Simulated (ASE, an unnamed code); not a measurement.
# Pb(100)/Ir(100) interface (55 atoms): cheaper and dearer calculations compared

Aim: see how far forces and energy of Pb(100)/Ir(100) interface (55 atoms) move when the settings change, and what each change costs. A setting counts as converged where the r.m.s. difference of forces stays under 1 % of the r.m.s. force.

Program: the unnamed code. Level of theory: Kohn-Sham DFT, PBE, PAW (set soft_2), plane waves. Results are calculated unless marked as measured.

## Step 1: The starting structure

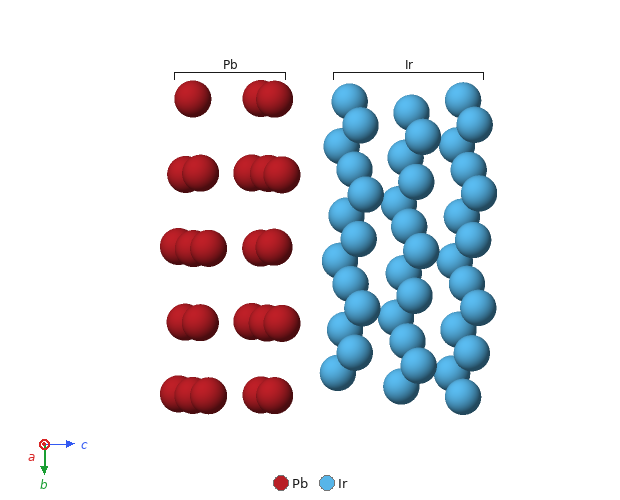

Start, viewed from the side, with the c axis across the page; lead red, iridium blue. Some periodic images of atoms are drawn too.

The cell holds 55 atoms: 16 Pb and 39 Ir. Cell: a = 9.844 Å, b = 9.844 Å, c = 21.137 Å, α = 90.0°, β = 90.0°, γ = 90.0°. It derives from Pb and Ir. Fcc Pb(100), 2 repeat layers, 8 surface cells, strained -0.57 and -0.57 %; fcc Ir(100), 3 layers, 13 cells, +0.57 and +0.57 %; outer planes 2.83 Å apart, 12 Å of vacuum above; not relaxed, displaced by a Gaussian of 0.02 Å. Regions: Pb, 16 atoms (16 Pb); Ir, 39 atoms (39 Ir). Vacuum lies along c.

Before any run, some limits are plain. The host structure and its lattice constant were typed by rule, without a check against the phase diagram. Beside vacuum, support functions can miss their usual error bounds without a warning. The electron count is odd and the run has no spin polarisation. The levels lack spin–orbit coupling, which is large for the heavy elements here.

## Step 2: Plane-wave single point

The first run fixes the reference, at a cutoff of 420 eV.

input.yaml reads:

```yaml
crystal:
  lattice:
    - [9.8438, 0.0, 0.0]
    - [0.0, 9.8438, 0.0]
    - [0.0, 0.0, 21.13748]
  atoms:
    - { symbol: Pb, position: [0.00015, 0.49856, 0.28459] }
    - { symbol: Pb, position: [0.25272, 0.5026, 0.4024] }
    - { symbol: Pb, position: [0.24957, 0.75208, 0.28317] }
    - { symbol: Pb, position: [0.50026, 0.75388, 0.40089] }
    - { symbol: Pb, position: [0.00014, 0.99572, 0.28457] }
    - { symbol: Pb, position: [0.25264, 0.99792, 0.40293] }
    - { symbol: Pb, position: [0.25023, 0.25399, 0.28407] }
    - { symbol: Pb, position: [0.5042, 0.24906, 0.40262] }
    - { symbol: Pb, position: [0.50254, 0.50244, 0.28422] }
    - { symbol: Pb, position: [0.74827, 0.49628, 0.39991] }
    - { symbol: Pb, position: [0.7494, 0.75099, 0.2835] }
    - { symbol: Pb, position: [0.99859, 0.75183, 0.40056] }
    - { symbol: Pb, position: [0.50219, 0.99785, 0.28345] }
    - { symbol: Pb, position: [0.74975, 0.99702, 0.40078] }
    - { symbol: Pb, position: [0.74902, 0.24654, 0.28397] }
    - { symbol: Pb, position: [0.00205, 0.25075, 0.40033] }
    - { symbol: Ir, position: [0.16301, 0.15977, 0.53453] }
    - { symbol: Ir, position: [0.97113, 0.1231, 0.62444] }
    - { symbol: Ir, position: [0.16502, 0.15703, 0.71663] }
    - { symbol: Ir, position: [0.01018, 0.92515, 0.53586] }
    - { symbol: Ir, position: [0.81867, 0.89592, 0.62503] }
    - { symbol: Ir, position: [0.00972, 0.92767, 0.71623] }
    - { symbol: Ir, position: [0.0847, 0.5468, 0.53559] }
    - { symbol: Ir, position: [0.89647, 0.50864, 0.62525] }
    - { symbol: Ir, position: [0.08529, 0.54849, 0.71684] }
    - { symbol: Ir, position: [0.93376, 0.3178, 0.53588] }
    - { symbol: Ir, position: [0.74021, 0.27652, 0.62492] }
    - { symbol: Ir, position: [0.93578, 0.31408, 0.71479] }
    - { symbol: Ir, position: [0.7817, 0.08526, 0.53489] }
    - { symbol: Ir, position: [0.58892, 0.04419, 0.62464] }
    - { symbol: Ir, position: [0.7787, 0.08359, 0.71528] }
    - { symbol: Ir, position: [0.62649, 0.8532, 0.53317] }
    - { symbol: Ir, position: [0.43102, 0.81631, 0.6258] }
    - { symbol: Ir, position: [0.6271, 0.85528, 0.718] }
    - { symbol: Ir, position: [0.85388, 0.70202, 0.53432] }
    - { symbol: Ir, position: [0.65963, 0.66096, 0.62599] }
    - { symbol: Ir, position: [0.85338, 0.70069, 0.71742] }
    - { symbol: Ir, position: [0.70299, 0.4691, 0.5358] }
    - { symbol: Ir, position: [0.51194, 0.42884, 0.62455] }
    - { symbol: Ir, position: [0.70008, 0.47298, 0.71663] }
    - { symbol: Ir, position: [0.55044, 0.23617, 0.53644] }
    - { symbol: Ir, position: [0.35304, 0.19726, 0.6265] }
    - { symbol: Ir, position: [0.55276, 0.23762, 0.71662] }
    - { symbol: Ir, position: [0.39593, 0.00752, 0.53616] }
    - { symbol: Ir, position: [0.20457, 0.96999, 0.6268] }
    - { symbol: Ir, position: [0.39596, 0.0038, 0.71524] }
    - { symbol: Ir, position: [0.23974, 0.77865, 0.53627] }
    - { symbol: Ir, position: [0.05074, 0.73915, 0.62578] }
    - { symbol: Ir, position: [0.24076, 0.77864, 0.71527] }
    - { symbol: Ir, position: [0.47145, 0.62261, 0.534] }
    - { symbol: Ir, position: [0.28147, 0.58752, 0.62699] }
    - { symbol: Ir, position: [0.47222, 0.62219, 0.71765] }
    - { symbol: Ir, position: [0.31633, 0.39256, 0.53498] }
    - { symbol: Ir, position: [0.13043, 0.35554, 0.62647] }
    - { symbol: Ir, position: [0.31771, 0.397, 0.71698] }
kpoints:
  mp_grid: { grid: [2, 2, 1] }
hamiltonian:
  xc: pbe
scf:
  occupations: { method: cold, width: 0.15 }
output:
  forces: true
  populations: intrinsic
  dos:
    method: { smearing: { sigma: 0.08 } }
    de: 0.1
    projected:
      site_lists:
        Ir: [16, 17, 18, 19, 20, 21, 22, 23, 24, 25, 26, 27, 28, 29, 30, 31, 32, 33, 34, 35, 36, 37, 38, 39, 40, 41, 42, 43, 44, 45, 46, 47, 48, 49, 50, 51, 52, 53, 54]
        Pb: [0, 1, 2, 3, 4, 5, 6, 7, 8, 9, 10, 11, 12, 13, 14, 15]
  eigenvalues: true
  write_density: true
  write_potential: true
  volumetric_format: npy
```

The run is started by

```bash
dft run input.yaml --threads 8 --pin off --max-ram 15872MiB --backend cpu --events-out ev --progress --plain --runs-dir out
```

Numbers of over 12 decimals in the logs are rounded to 6 here.

What it wrote:

```text
Engine: dft, aarch64-unknown-linux-gnu
Pseudopotentials: kind: paw
Pseudopotential: Pb, paw, valence charge 14, recommended cutoff 420 eV (normal), Pb.paw
Pseudopotential: Ir, paw, valence charge 17, recommended cutoff 420 eV (normal), Ir.paw
Functional definition: PBE
  parameter kappa = 0.804
  parameter beta = 0.066725
  exchange = pbe_x(kappa = kappa, mu = beta*pi^2/3)
  correlation = pbe_c(beta = beta)
Crystal: 55 atoms, lattice volume = 2048.230 Å³
Basis set: ecut = 420 eV, 40003 PW (Γ), exchange–correlation on 144×144×288 points (8 copies of the dense FFT grid, shifted against one another)
Bands: 533, of which v1, the nominal top of the filled ones, is band 444 counted from 1 (443 counted from 0)
Symmetry: 1 space group operations
Space group: P1 (ITA 1), of the structure as read, at distance tolerance 1.3e-4 Å
k-points: 4
Non-local potential: Pb, projectors of the file, l = 0: 2, l = 1: 2, l = 2: 2, l = 3: 2
Non-local potential: Ir, projectors of the file, l = 0: 3, l = 1: 2, l = 2: 2, l = 3: 1
PAW form: soft (Blöchl's): semilocal exchange-correlation on the pseudo side does not see the compensation charge
PAW one-centre angular grid: Pb, 590 points (default); XC on 64 Gauss nodes
PAW one-centre angular grid: Ir, 590 points (default); XC on 64 Gauss nodes
Initial density: superposition of atomic densities (neutral atoms: chi_scale 0, normalization atom), corrected by the library's trained network
Initial wavefunctions: pseudopotential atomic-orbital guess
Functional: x = pbe(κ = 0.804, μ = 0.219515), c = pbe(β = 0.066725)
SCF iter   1: F=—  HF=-655951.168755 eV  |F-HF|=—  |Δ(HF+E_count)|=         —  Δρ=1.06e-2  dr2=2.59e1  ethr=1.77e-3  ⟨swp⟩=7.2  Hψ=8866  notcnv=0  defer=4
preconditioner: auto → LDOS  [metal: Δε(μ)=0.004 eV  Ē_g=9.441 eV  σ=0.150 eV  W_gap=0.02  n_scr=466 (ndim 8)  ℏωp=19.7 eV  f_vac=0.408  D(μ)=56.21/eV (n_scr^D=386)  β→1.0]
SCF iter   2: F=—  HF=-655950.669120 eV  |F-HF|=—  |Δ(HF+E_count)|=   5.00e-1  S|Δr|=    0.00e0  Δρ=6.18e-3  dr2=3.54e0  ethr=1.77e-3  ⟨swp⟩=1.0  Hψ=2452  notcnv=0  defer=125
SCF iter   3: F=—  HF=-655950.561524 eV  |F-HF|=—  |Δ(HF+E_count)|=   1.08e-1  S|Δr|=    0.00e0  Δρ=1.47e-3  dr2=2.21e-1  ethr=3.99e-4  ⟨swp⟩=2.0  Hψ=2334  notcnv=0  defer=125
SCF iter   4: F=—  HF=-655950.547720 eV  |F-HF|=—  |Δ(HF+E_count)|=   1.38e-2  S|Δr|=    0.00e0  Δρ=4.55e-4  dr2=8.53e-3  ethr=2.49e-5  ⟨swp⟩=2.0  Hψ=2759  notcnv=0  defer=125
SCF iter   5: F=—  HF=-655950.547497 eV  |F-HF|=—  |Δ(HF+E_count)|=   2.23e-4  S|Δr|=    0.00e0  Δρ=1.63e-4  dr2=2.46e-3  ethr=9.61e-7  ⟨swp⟩=2.5  Hψ=3070  notcnv=0  defer=125
SCF iter   6: F=—  HF=-655950.547500 eV  |F-HF|=—  |Δ(HF+E_count)|=   2.99e-6  S|Δr|=    0.00e0  Δρ=5.41e-5  dr2=1.88e-4  ethr=2.77e-7  ⟨swp⟩=2.0  Hψ=2692  notcnv=0  defer=125
SCF iter   7: F=—  HF=-655950.547544 eV  |F-HF|=—  |Δ(HF+E_count)|=   4.39e-5  S|Δr|=    0.00e0  Δρ=1.99e-5  dr2=1.63e-5  ethr=2.12e-8  ⟨swp⟩=2.0  Hψ=2862  notcnv=0  defer=125
SCF iter   8: F=—  HF=-655950.550361 eV  |F-HF|=—  |Δ(HF+E_count)|=   2.82e-3  S|Δr|=    0.00e0  Δρ=7.20e-6  dr2=2.72e-6  ethr=1.84e-9  ⟨swp⟩=2.2  Hψ=3314  notcnv=0  defer=42
SCF iter   9: F=—  HF=-655950.550361 eV  |F-HF|=—  |Δ(HF+E_count)|=   4.84e-7  S|Δr|=    0.00e0  Δρ=3.43e-6  dr2=6.56e-7  ethr=3.06e-10  ⟨swp⟩=2.0  Hψ=2980  notcnv=0  defer=42
SCF iter  10: F=—  HF=-655950.550361 eV  |F-HF|=—  |Δ(HF+E_count)|=   1.63e-8  S|Δr|=    0.00e0  Δρ=1.59e-6  dr2=1.44e-7  ethr=7.40e-11  ⟨swp⟩=2.0  Hψ=2342  notcnv=0  defer=42
SCF iter  11: F=-655950.550361 eV  HF=-655950.550361 eV  |F-HF|=8.85e-9  |Δ(HF+E_count)|=   2.65e-8  S|Δr|=    0.00e0  Δρ=3.96e-7  dr2=1.17e-8  ethr=1.13e-11  ⟨swp⟩=19.0  Hψ=18147  notcnv=0
SCF 1 converged in 11 iterations: F = -655950.550361 eV  dr2 = 1.17e-8
  greatest PAW one-centre occupation: 1.000 electrons in one spin orbital (limit 2), on the Ir atom at site 44 (counted from 0), in its partial waves of l = 0
WARN: The output density's exchange-correlation potential varies sharply where the density is thin. Do not read a vacuum level from v_tot or v_xc, or from such a field of the output density. On a cell that repeats whose density bears no net charge and no dipole along the vacuum's axis use v_es (v_loc + v_h of the components); [...]
SCF converged after 11 iterations
Stability not checked: this state was not tested for a lower state beside it, because cold or Methfessel-Paxton smearing, or corrected tetrahedra, fill the levels in a way that the test cannot read (fill_not_monotonic; see scf.lower_state_search)
Free energy (F): -655950.550361 eV
Harris-Foulkes:  -655950.550361 eV  (|F-HF|=8.85e-9)
Internal energy: -655950.454999 eV  (E = F + TS)
E sigma→0 (E₀):  -655950.518574 eV
Entropy (-TS):   -0.095362 eV (-1.734 meV/atom)
Fermi energy:    7.190108 eV
Step filling:    the computed levels leave a gap of 0.0009 eV = 0.0 smearing widths at the electron count; against every level under it full and every level over it empty, smearing changes F+E_penalty+E_count by -120.095 meV and its σ→0 estimate by -88.308 meV
--- Per-component energies (eV) ---
  E_band       = -16552.664123
  E_kinetic    = 28813.067760
  E_local      = -789531.029349  (includes V_loc(G=0)·N_el)
  E_nonlocal   = 8449.003947
  E_hartree    = 381926.915255
  E_xc         = -13914.375370
  E_vxc        = -13729.327971  (∫ρ·V_xc dr)
  E_paw        = -526206.675593  (= ΣΔE_a)
  E_vpaw       = -14408.162515  (= ΣTr[D̂ρ^β])
  E_aug_tail   = 0.002984  (compensation charges beyond the density's cutoff)
  E_ewald      = 254512.635367
  E_smearing   = -0.095362  (= −TS)
  E_closure    = -0.000000  (closes the sum)
  Σ components = -655950.550361   (vs F -655950.550361, Δ=0.00e0)
--- Forces (eV/Å), atoms counted from 1 ---
  atom   1  Pb    -0.04211374    -0.02866823     0.11987219
  atom   2  Pb     0.00028180     0.01928092     0.92352185
  atom   3  Pb     0.02206698    -0.06746156     0.12160116
  atom   4  Pb     0.03344957    -0.06031203     0.96172508
  atom   5  Pb    -0.00345757     0.14162561     0.10590650
  atom   6  Pb    -0.09940330     0.10645621     1.02180179
  atom   7  Pb     0.07806480    -0.02137239     0.17196341
  atom   8  Pb    -0.18806351     0.04771294     0.39163484
  atom   9  Pb     0.00332002    -0.09516016     0.11764427
  atom  10  Pb     0.12661759     0.08878168     0.58698506
  atom  11  Pb    -0.03171420    -0.05258989     0.08106536
  atom  12  Pb     0.04136742    -0.13230653     1.10881433
  atom  13  Pb     0.01642336     0.11072252     0.11562937
  atom  14  Pb    -0.01748103     0.00607366     0.76937934
[...]
atom  54  Ir    -0.50046256    -0.21005492    -0.08025983
  atom  55  Ir     0.14495751    -0.39043748    -0.83237985
  max |Σ_I F_I| component: 5.47e-5 eV/Å
--- Band table (eV) ---
  k-point 0: bands = ["-85.7729", "-85.7251", "-85.7184", "-85.7171", [... 517 levels ...], "11.9233", "11.9720", "12.0557", "12.0889", "12.1187", "12.1209", "12.1508", "12.1724", "12.1843", "12.5091", "12.5267", "12.5525"]
[...]
--- intrinsic populations: 55 sites ---
  site symbol       q [e]
     0     Pb     13.9976
     1     Pb     14.1090
     2     Pb     13.9632
[...]
54     Ir     17.0720
  spilling = -0.000000 (of n_electrons = 887.000000)
```

The job ended after 2.5 min (8 threads of Arm Neoverse V1, shared host; peak memory 10 GiB; 19 min of CPU time).

The program notes that it cut back its work space to fit the memory limit and the exchange-correlation potential is rough where the density is thin.

Read from the output:

```yaml
free_energy: -655950.5504 eV
free_energy_per_atom: -11926.3736 eV/atom
scf_cycles: 11
r_m_s_force_component: 0.3621 eV/Å
longest_force: 1.133 eV/Å
fermi_energy: 7.19 eV
levels_partly_filled_by_over_2_per_cent: 41
```

The r.m.s. force component of 0.36 eV/Å sets the scale for the differences below.

## Step 3: Support functions low

The cell is solved in localised support functions.

This step: Kohn-Sham DFT, PBE, PAW (set soft_2), localised support functions (low) (unnamed code).

input.yaml, the sections that differ from step 2:

```yaml
scf:
  occupations: { method: cold, width: 0.15 }
  eigensolver: { kind: { support_functions: { accuracy: low } } }
  mixing: { beta: 0.2 }
  max_iter: 150
output:
  forces: true
# crystal, kpoints, hamiltonian: as in step 2
```

What it wrote:

```text
Warning: scf.eigensolver.kind.support_functions: disabling space-group detection — the functions' gradient is summed over unrotated k-points, so no spatial operation reduces the k-mesh or symmetrises the density; time reversal is kept, so that k and −k are solved as one point where they differ and the mesh holds both, and exact exchange and, on two spinor components, a DFT+U term hold to it where the run has them: [...]
settings of this run that can trade accuracy for cost: scf.eigensolver.kind.support_functions; scf.eigensolver.kind.support_functions.accuracy: low [...]
[...]
Crystal: 55 atoms, lattice volume = 2048.230 Å³
Basis set: ecut = 420 eV, 40003 PW (Γ), exchange–correlation on 144×144×288 points (8 copies of the dense FFT grid, shifted against one another)
Bands: 533, of which v1, the nominal top of the filled ones, is band 444 counted from 1 (443 counted from 0)
Symmetry: 1 space group operations
k-points: 4
[...]
SCF iter   1: F=—  HF=-655918.865866 eV  |F-HF|=—  |Δ(HF+E_count)|=         —  Δρ=4.20e-2  dr2=1.06e3  ethr=1.00e-1
[...]
SCF iter  13: F=—  HF=-655950.594040 eV  |F-HF|=—  |Δ(HF+E_count)|=   4.67e-3  S|Δr|=    0.00e0  Δρ=2.32e-5  dr2=2.06e-5  ethr=2.72e-9  κ⁻¹=1.7e-6(r=7)
SCF iter  14: F=-655950.597952 eV  HF=-655950.597954 eV  |F-HF|=2.63e-6  |Δ(HF+E_count)|=   3.91e-3  S|Δr|=    0.00e0  Δρ=1.13e-5  dr2=4.78e-6  ethr=2.32e-9
SCF 1 converged in 14 iterations: F = -655950.667934 eV  dr2 = 4.78e-6
[...]
SCF converged after 14 iterations
[...]
Free energy (F): -655950.667934 eV
[...]
Internal energy: -655950.573297 eV  (E = F + TS)
E sigma→0 (E₀):  -655950.636388 eV
Entropy (-TS):   -0.094638 eV (-1.721 meV/atom)
Fermi energy:    7.191193 eV
[...]
Σ components = -655950.667934   (vs F -655950.667934, Δ=0.00e0)
--- Forces (eV/Å), atoms counted from 1 ---
  atom   1  Pb    -0.04233664    -0.02863223     0.11873084
  atom   2  Pb     0.00064144     0.01967528     0.92347614
  atom   3  Pb     0.02201389    -0.06790059     0.12046972
  atom   4  Pb     0.03423395    -0.06064923     0.96116782
[...]
atom  55  Ir     0.14455320    -0.38836051    -0.83401780
  max |Σ_I F_I| component: 3.73e-2 eV/Å
--- Band table (eV) ---
[...]
guard bands above this table: 71 of the run's 533 bands (output.publish_guard_bands: true publishes all)
[...]
```

Run time: 95 s. Hardware: 8 threads; peak memory 4 GiB; 12 min of CPU time.

The program notes that the band table was not solved further than the SCF left it and it switched symmetry off.

Keys that differ from the reference: support_functions.accuracy = "low", scf.max_iter = 150 and scf.mixing.beta = 0.2.

Forces differ from the reference by 1.7 meV/Å r.m.s., 0.48 % of their size, within a tolerance of 1 %; the energy by -2.1 meV/atom.

## Step 4: Support functions high

The cell is solved in localised support functions.

This step: Kohn-Sham DFT, PBE, PAW (set soft_2), localised support functions (high) (unnamed code).

input.yaml, the sections that differ from step 3:

```yaml
scf:
  occupations: { method: cold, width: 0.15 }
  eigensolver: { kind: { support_functions: { accuracy: high } } }
  mixing: { beta: 0.2 }
  max_iter: 150
# crystal, kpoints, hamiltonian, output: as in step 3
```

What it wrote:

```text
[...]
Crystal: 55 atoms, lattice volume = 2048.230 Å³
Basis set: ecut = 420 eV, 40003 PW (Γ), exchange–correlation on 150×150×360 points (8 copies of the dense FFT grid, shifted against one another)
Bands: 533, of which v1, the nominal top of the filled ones, is band 444 counted from 1 (443 counted from 0)
Symmetry: 1 space group operations
k-points: 4
[...]
SCF iter   1: F=—  HF=-655918.015312 eV  |F-HF|=—  |Δ(HF+E_count)|=         —  Δρ=4.40e-2  dr2=1.20e3  ethr=1.00e-1
[...]
SCF iter  23: F=—  HF=-655950.670713 eV  |F-HF|=—  |Δ(HF+E_count)|=   3.50e-4  S|Δr|=    0.00e0  Δρ=7.74e-7  dr2=2.27e-8  ethr=1.00e-12  κ⁻¹=2.5e-5(r=7)
SCF iter  24: F=-655950.670836 eV  HF=-655950.670836 eV  |F-HF|=3.14e-8  |Δ(HF+E_count)|=   1.23e-4  S|Δr|=    0.00e0  Δρ=5.45e-7  dr2=2.54e-8  ethr=1.00e-12
SCF 1 converged in 24 iterations: F = -655950.676681 eV  dr2 = 2.54e-8
[...]
SCF converged after 24 iterations
[...]
Free energy (F): -655950.676681 eV
[...]
Internal energy: -655950.581566 eV  (E = F + TS)
E sigma→0 (E₀):  -655950.644976 eV
Entropy (-TS):   -0.095115 eV (-1.729 meV/atom)
Fermi energy:    7.189999 eV
[...]
Σ components = -655950.676681   (vs F -655950.676681, Δ=0.00e0)
--- Forces (eV/Å), atoms counted from 1 ---
  atom   1  Pb    -0.04217555    -0.02869189     0.11970879
  atom   2  Pb     0.00022996     0.01928830     0.92370339
  atom   3  Pb     0.02209789    -0.06744778     0.12138516
  atom   4  Pb     0.03342236    -0.06022617     0.96201780
[...]
atom  55  Ir     0.14470211    -0.38935046    -0.83461839
  max |Σ_I F_I| component: 2.67e-3 eV/Å
--- Band table (eV) ---
[...]
```

Elapsed: 11 min, on 8 threads; peak memory 8.7 GiB; 86 min of CPU time.

The program notes that the correction for the support functions is uncertain.

Keys that differ from the reference: support_functions.accuracy = "high", scf.max_iter = 150 and scf.mixing.beta = 0.2.

Forces differ from the reference by 1.0 meV/Å r.m.s., 0.29 % of their size, well within a tolerance of 1 %; the energy by -2.3 meV/atom. It took 11 min and 24 cycles; the reference's time can't be set against it, since the two runs asked for unlike analyses.

(Part 1 of 3 ends here.)

[Logs are printed without paths, hosts, clocks, repeated set-up lines and the standing remarks that a program may print on its own settings, such as how far it seeks lower states.]

[Hosts, paths, dates, database ids (printed as entryN), source tags and the programs' standing remarks are cut or masked in the printed files.]
